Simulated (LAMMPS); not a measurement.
# From melt to solid: amorphous HgS

60 atoms are held at 2500 K as a melt and then, over the shaded 440 ps, cooled to 300 K at 5 K/ps at fixed volume, with the Stillinger–Weber potential of Zhou and co-workers (2013) in LAMMPS; the cell has 7.35 g/cm³. Dots are single snapshots, and so few atoms make the temperature jump about.

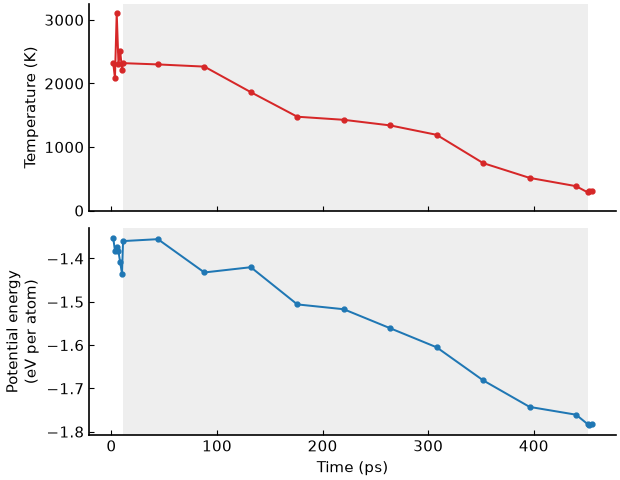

From the melt to the end the potential energy falls by 0.39 eV per atom. Atoms that swing about fixed places lose 3/2 k_B of it for each kelvin, 0.28 eV from the mean 2492 K of the melt to 308 K; the other 0.11 eV goes with the change of structure, and with the wider swings of a melt. 5 K/ps is 5 × 10¹² K/s, far faster than a laboratory can cool a melt.

Values given without a source come from calculations.

Cost of the run (LAMMPS, preparing the cell, HgS, 60 atoms): 58 s of wall time on 1 thread of Arm Neoverse V1, shared host.
